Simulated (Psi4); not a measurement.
# SbClF (SMILES [F][Sb][Cl]) at UM06-2X/def2-SVP (core potential)

What is the vertical doublet–quartet gap of SbClF at UM06-2X/def2-SVP (core potential)? 

The calculation is run with Psi4 1.11.

4 further runs of the same task are left out: 3 that didn't finish, 1 set aside as unsound or not needed.

### Step 1. The structure to begin with

The species is SbClF (3 atoms), meant as a doublet with charge 0. As SMILES, `[F][Sb][Cl]`. The coordinates come from a PBE0-D4/def2-TZVP relaxation.

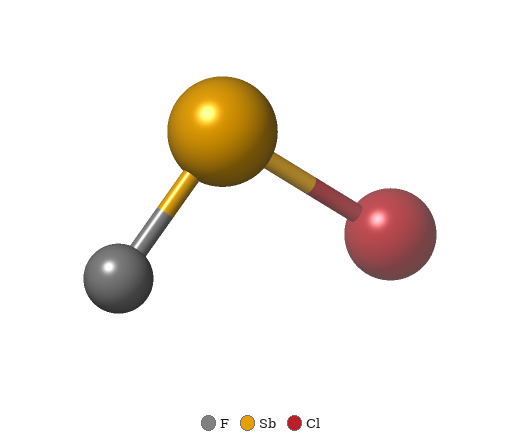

Viewed from a chosen angle; fluorine grey, antimony amber, chlorine red.

### Step 2. Energy and forces at UM06-2X/def2-SVP (core potential)

Input file job.in:

```
memory 1.6 GB

molecule {
  0 2
  F     -1.66050235     2.32776464    -0.65686880
  Sb    -1.13553643    -1.24400671    -0.69390743
  Cl     2.77544076    -1.20602321     1.32564288
  units bohr
  symmetry c1
}

set {
  basis def2-SVP
  reference uks
  puream true
  e_convergence 1e-09
  d_convergence 1e-08
  scf_type pk
  dft_radial_points 99
  dft_spherical_points 590
  maxiter 200
}

e, wfn = gradient("m06-2x", return_wfn=True)
oeprop(wfn, "MAYER_INDICES", "WIBERG_LOWDIN_INDICES", "DIPOLE", title="M06-2X")
```

Started as:

```
psi4 -i job.in -o job.out -n 1
```

job.out (excerpt; [...] marks lines left out):

```text
[...]
    !!!  WARNING: ECP capability is in beta. Please check occupations closely.  !!!
[...]
  Running in c1 symmetry.
[...]
  Nuclear repulsion =  171.629092775516796
[...]
  Multiplicity = 2
[...]
  Nalpha       = 25
  Nbeta        = 24
[...]
    Number of basis functions: 58
[...]
   @UKS iter   1:  -799.89212666273295   -2.02920e+00   8.09156e-03 DIIS/ADIIS
[...]
   @UKS iter  15:  -799.98142681721413   -1.25056e-12   4.50009e-09 DIIS
[...]
   @S^2 Observed:                7.587419451E-01
[...]
    Orbital Energies [Eh]
    ---------------------
    Alpha Occupied:
       1A   -102.629281     2A    -25.210300     3A     -9.799210
       4A     -7.524515     5A     -7.520978     6A     -7.520054
       7A     -6.015518     8A     -4.217098     9A     -4.212315
      10A     -4.212261    11A     -1.507304    12A     -1.501092
      13A     -1.498412    14A     -1.495805    15A     -1.494366
      16A     -1.246883    17A     -0.910822    18A     -0.647969
      19A     -0.500833    20A     -0.499309    21A     -0.487840
      22A     -0.405006    23A     -0.399074    24A     -0.383520
      25A     -0.266842
    Alpha Virtual:
[...]
  @UKS Final Energy:  -799.98142681721413
   => Energetics <=
    Nuclear Repulsion Energy =            171.6290927755167957
    One-Electron Energy =               -1536.8125661088852212
    Two-Electron Energy =                 592.9901642594445548
    DFT Exchange-Correlation Energy =     -27.7881177432901474
    Empirical Dispersion Energy =           0.0000000000000000
    VV10 Nonlocal Energy =                  0.0000000000000000
    Total Energy =                       -799.9814268172141283
[...]
  -Total Gradient:
     Atom            X                  Y                   Z
    ------   -----------------  -----------------  -----------------
       1        0.001821723271    -0.012371790814    -0.000000001472
       2        0.011014644842     0.012518404357     0.000000000238
       3       -0.012654849700     0.000053831087     0.000000001235
[...]
 Multipole Moments:
 ------------------------------------------------------------------------------------
     Multipole            Electronic (a.u.)      Nuclear  (a.u.)        Total (a.u.)
 ------------------------------------------------------------------------------------
 L = 1.  Multiply by 2.5417464519 to convert [e a0] to [Debye]
 Dipole X            :        -30.8042078           30.0452312           -0.7589765
 Dipole Y            :        -14.4331374           13.4444810           -0.9886565
 Dipole Z            :          0.0000000           -0.0000000            0.0000000
 Magnitude           :                                                    1.2463896
[...]
```

Run time: 39 s. Hardware: 1 thread of Intel Xeon at 2.50GHz (Skylake/Cascade Lake), shared host; peak memory 0.78 GiB.

### Step 3. The quartet: the energy at UM06-2X/def2-SVP (core potential)

Input file calc.py:

```python
import psi4

psi4.set_memory(1600000000)
psi4.set_num_threads(1)
psi4.set_output_file('psi4.out', False)

m = psi4.geometry("""
0 4
F     -0.878700     1.231800    -0.347600
Sb    -0.600900    -0.658300    -0.367200
Cl     1.468700    -0.638200     0.701500
units angstrom
symmetry c1
""")

options = {'basis': 'def2-SVP', 'reference': 'uks', 'puream': True, 'e_convergence': 1e-09, 'd_convergence': 1e-08, 'scf_type': 'pk', 'dft_radial_points': 99, 'dft_spherical_points': 590, 'maxiter': 200}
psi4.set_options(options)

e, wfn = psi4.energy('M06-2X', molecule=m, return_wfn=True)
psi4.oeprop(wfn, 'MULLIKEN_CHARGES', 'DIPOLE', 'MAYER_INDICES', title='M06-2X')
print(f'total energy {e:.8f} hartree = {e * 27.211386:.5f} eV')
```

Started as:

```
python calc.py
```

psi4.out (excerpt; [...] marks lines left out):

```text
[...]
    !!!  WARNING: ECP capability is in beta. Please check occupations closely.  !!!
[...]
  Running in c1 symmetry.
[...]
  Nuclear repulsion =  171.629092797369196
[...]
  Multiplicity = 4
[...]
  Nalpha       = 26
  Nbeta        = 23
[...]
    Number of basis functions: 58
[...]
   @UKS iter   1:  -799.69848680817654   -1.78919e+00   8.04206e-03 DIIS/ADIIS
[...]
   @UKS iter  20:  -799.79321509135821   -3.63798e-12   7.46362e-09 DIIS
[...]
   @S^2 Observed:                3.758803060E+00
[...]
  @UKS Final Energy:  -799.79321509135821
   => Energetics <=
    Nuclear Repulsion Energy =            171.6290927973691964
    One-Electron Energy =               -1536.0304219388312958
    Two-Electron Energy =                 592.3904047907973336
    DFT Exchange-Correlation Energy =     -27.7822907406933801
    Empirical Dispersion Energy =           0.0000000000000000
    VV10 Nonlocal Energy =                  0.0000000000000000
    Total Energy =                       -799.7932150913582063
[...]
 Multipole Moments:
 ------------------------------------------------------------------------------------
     Multipole            Electronic (a.u.)      Nuclear  (a.u.)        Total (a.u.)
 ------------------------------------------------------------------------------------
 L = 1.  Multiply by 2.5417464519 to convert [e a0] to [Debye]
 Dipole X            :        -30.2183930           30.0452313           -0.1731617
 Dipole Y            :        -14.3304508           13.4444809           -0.8859698
 Dipole Z            :          0.0000000           -0.0000000            0.0000000
 Magnitude           :                                                    0.9027333
[...]
  Mulliken Charges: (a.u.)
   Center  Symbol    Alpha    Beta     Spin     Total
       1     F     4.79397  4.61612  0.17784 -0.41009
       2    SB    12.38111 10.06949  2.31162  0.54941
       3    CL     8.82493  8.31439  0.51054 -0.13932
   Total alpha = 26.00000, Total beta = 23.00000, Total charge = -0.00000
  Mayer Bond Indices:
  Total Bond Index:
  Irrep: 1 Size: 3 x 3
[...]
```

Standard output:

```text
total energy -799.79321509 hartree = -21763.48190 eV
```

Run time: 39 s. Hardware: 1 thread of Intel Xeon at 2.50GHz (Skylake/Cascade Lake), shared host; peak memory 0.78 GiB.

### Step 4. Outcome

At UM06-2X/def2-SVP (core potential):

```
                                        quantity          value
                           doublet: total energy  -799.98143 Eh
                          doublet: dipole moment         3.17 D
     doublet: HOMO energy (highest over α and β)       -7.26 eV
      doublet: LUMO energy (lowest over α and β)       -2.14 eV
                                   doublet: ⟨S²⟩          0.759
               doublet: largest force on an atom     0.857 eV/Å
                           quartet: total energy  -799.79322 Eh
                          quartet: dipole moment         2.29 D
     quartet: HOMO energy (highest over α and β)       -4.92 eV
                                   quartet: ⟨S²⟩          3.759
vertical energy of the quartet above the doublet       5.122 eV
```

**Reading.** At this shape the quartet lies 5.12 eV (494 kJ/mol) above the doublet. The largest force (doublet) is 0.86 eV/Å: the shape isn't a stationary point for this species at this level.
